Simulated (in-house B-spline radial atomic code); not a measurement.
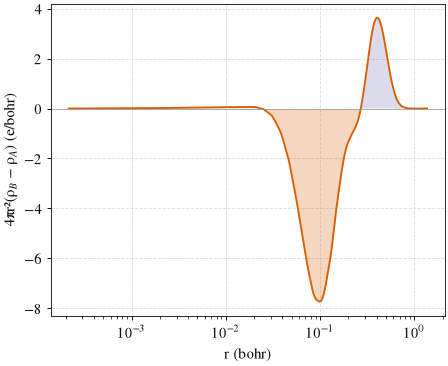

Np⁷⁸⁺ (Z = 93, 15 electrons) was computed in two configurations: [Ne] 3s1 3p3 3d1 (open shells shared over both j by 2j + 1); [Ne] 3s1 3p3 5f1 (open shells shared over both j by 2j + 1). All numbers are computed, not measured: Dirac-Hartree-Fock, average of configuration, Fermi nucleus, basis-set limit (an in-house B-spline radial code).

The plot shows the radial density of run B less that of run A; on the logarithmic r axis, areas aren't charges.

Which run is A and which is B? Where does the charge move?

Answer. A is [Ne] 3s1 3p3 3d1 (open shells shared over both j by 2j + 1); B is [Ne] 3s1 3p3 5f1 (open shells shared over both j by 2j + 1). B holds 0.80 electrons more than A where the difference is positive (most at r = 0.41 bohr) and 0.80 electrons fewer where it is negative (most at r = 0.10 bohr), with no net change. The energy of B less that of A is 6572 eV.

Of two timed runs behind this, the shorter took 0.38 s of wall time and the longer 0.44 s, on one thread (processor not recorded).
